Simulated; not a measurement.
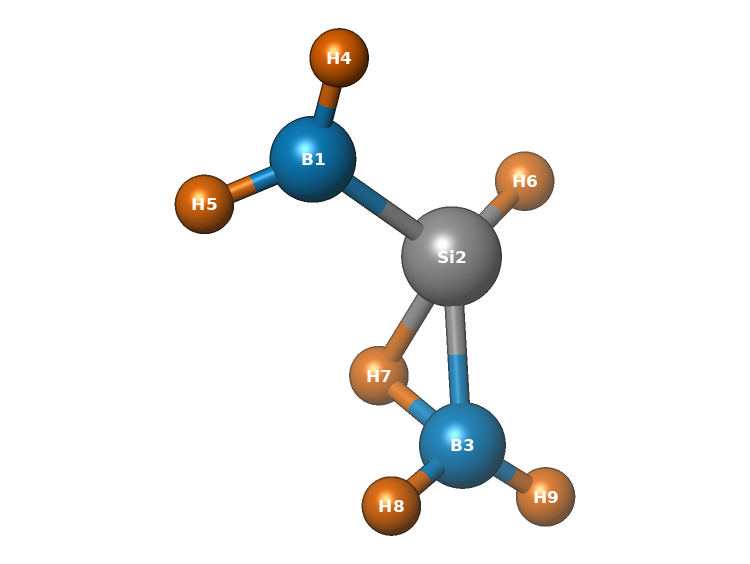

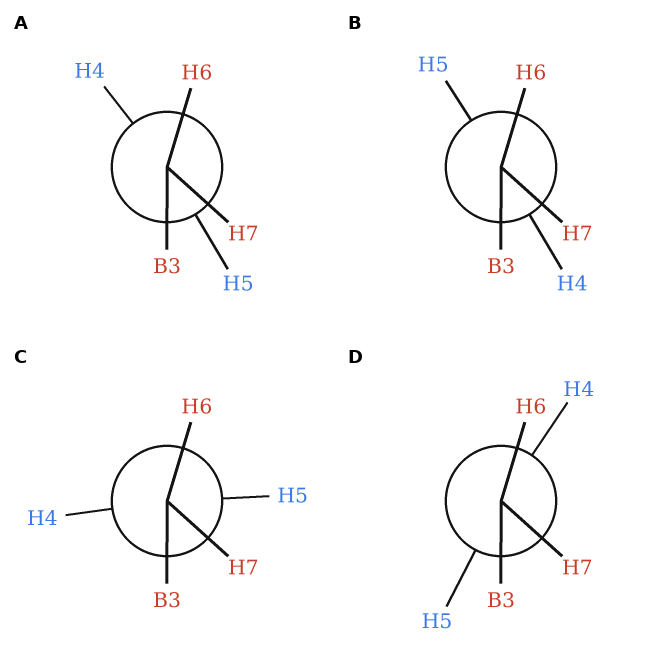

Depth is shown by fading: the farther an atom, the more it takes the colour of the background. Bonds that would overlap in a projection are set slightly apart. Computed geometry: PBE0-D4/def2-TZVP optimisation. No frequency run is at hand to confirm it as a minimum.

Which Newman projection shows the view along Si2–B1, with Si2 in front?

Answer. A. The torsion angle B3–Si2–B1–H4 is 142°, anticlinal.

Cost: the PBE0-D4/def2-TZVP run behind this (9 atoms in its input) needed 12 s (wall time) on 2 threads of Arm Neoverse V2. The host was shared, so the time is rough. The program was a development build.
